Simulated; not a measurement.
## Electronic structure of H₆OSi₂···NH₃ in real space

Input file:

```
crystal:
  periodic: [false, false, false]
  atoms:
    - { symbol: Si, position_ang: [-1.067261, 0.153734, 0.297246] }
    - { symbol: "N", position_ang: [1.758823, -0.822803, 1.231299] }
    - { symbol: H, position_ang: [-2.506636, 0.568348, 0.179878] }
    - { symbol: H, position_ang: [-1.083572, -1.158662, 1.009794] }
    - { symbol: Si, position_ang: [-0.208308, 0.055946, -1.879439] }
    - { symbol: H, position_ang: [1.667039, 0.186253, 1.117443] }
    - { symbol: O, position_ang: [-0.239872, 1.411972, 1.147818] }
    - { symbol: H, position_ang: [1.586812, -1.271703, 0.335798] }
    - { symbol: H, position_ang: [1.028622, -1.120305, 1.873988] }
    - { symbol: H, position_ang: [-0.887256, -1.05244, -2.621706] }
    - { symbol: H, position_ang: [1.26904, -0.168729, -1.924015] }
    - { symbol: H, position_ang: [-0.524938, 1.34984, -2.559768] }
    - { symbol: H, position_ang: [-0.792495, 1.868649, 1.791564] }
basis:
  gaussian: { orbitals: def2-SVP }
hamiltonian:
  xc: pbe0
  dispersion: d4
relax:
  f_tol: 0.03
  max_steps: 50
output:
  orbitals: {}
```

Launched as:

```sh
dft run input.yaml --threads 2 --pin off --max-ram 3072MiB --backend cpu --events-out ev --progress --plain --runs-dir out
```

The fields are those of the run's last geometry, not of the input's.

Level of theory: RKS PBE0-D4/def2-SVP.

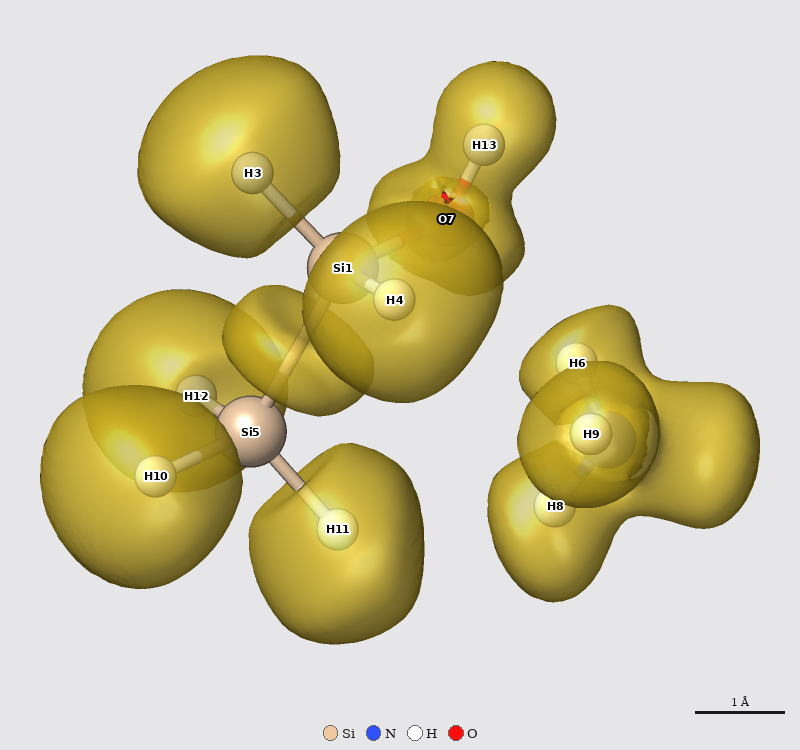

Figure 1. Isosurface of the electron localisation function at 0.75 (yellow), seen at a tilt. Core shells and regions of very low density are left out.

Q: Identify the bonds, lone pairs and shells in this picture.

A: The surface consists of one region between bonded Si–Si atoms (shared pairs), five regions around hydrogen nuclei, one joined region spread over several atoms (H, N), in which their bonds and any lone pairs are merged and one joined region spread over several atoms (H, O), in which their bonds and any lone pairs are merged. Profiles from the grid: O7···H6 (2.20 Å): the ELF dips to about 0.05 between them: by its geometry a hydrogen bond between the two molecules, with no shared pair. Si–O (1.68 Å): the ELF peaks at about 0.85 between the atoms: a shared but strongly polarised pair.

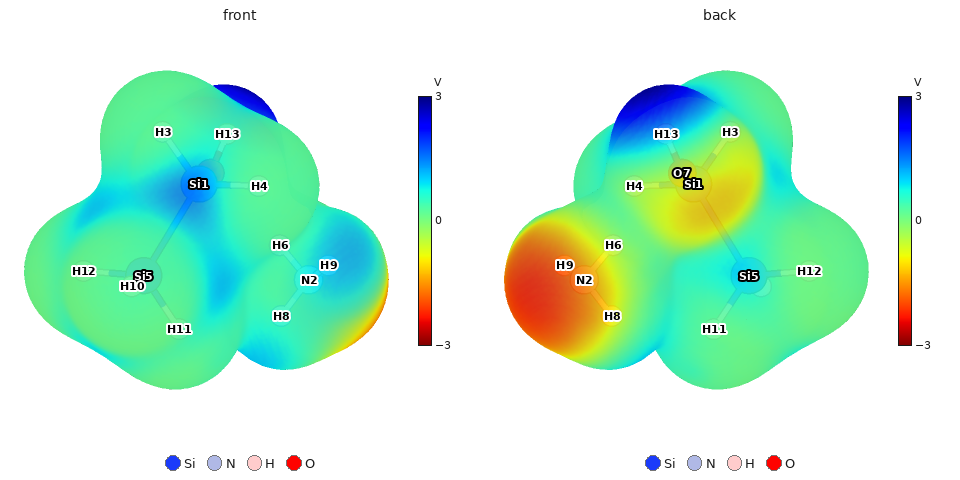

Figure 2. The electrostatic potential painted on the density surface at 0.002 e/bohr³, seen from the front and from behind; red is negative and blue positive.

Q: Which sites attract a positive test charge, and which a negative one?

A: A positive charge is drawn to the negative regions and a negative charge to the positive ones. The most negative region (about −2.3 V) lies over N2, the most positive (about +2.7 V) over H13. N2 is a likely acceptor of a hydrogen bond.

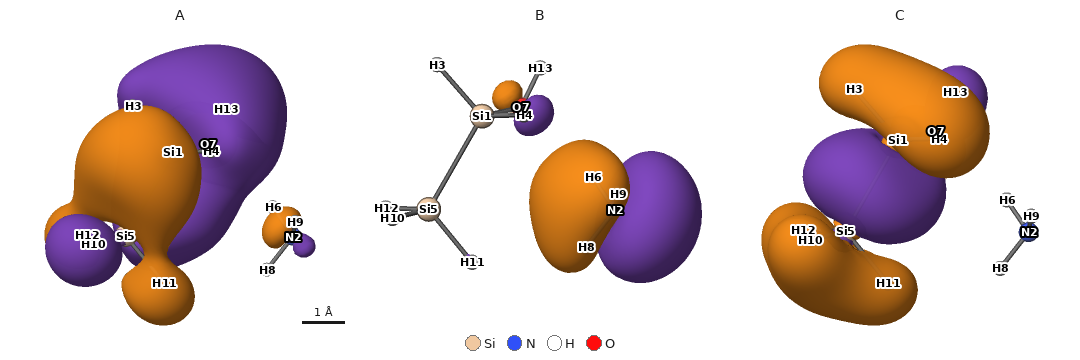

Figure 3. Three frontier orbitals at ±0.06 Å⁻³ᐟ² (orange and purple are the two phases), in no order.

Q: Which picture is the HOMO−1, the HOMO and the LUMO?

A: C is the HOMO−1 (−8.38 eV). By Hirshfeld shares it lies mainly on Si5 (about 35 %), Si1 (about 30 %), H4 (about 10 %) and O7 (about 10 %). B is the HOMO (−6.97 eV). It lies mainly on N2 (about 80 %); largely a lone pair of N2. A is the LUMO (−0.25 eV). By Hirshfeld shares it lies mainly on Si1 (about 35 %), Si5 (about 20 %), O7 (about 10 %) and H13 (about 10 %).

Q: What is the HOMO–LUMO gap?

A: 6.72 eV between the orbital energies.

Timing: the PBE0-D4/def2-SVP relaxation behind this (13 atoms in its input) needed 36 s of wall time on 2 threads of Intel Xeon Platinum 8488C (Sapphire Rapids), with a peak memory of 0.25 GiB. The host was shared, so the time is rough. The program was a development build.
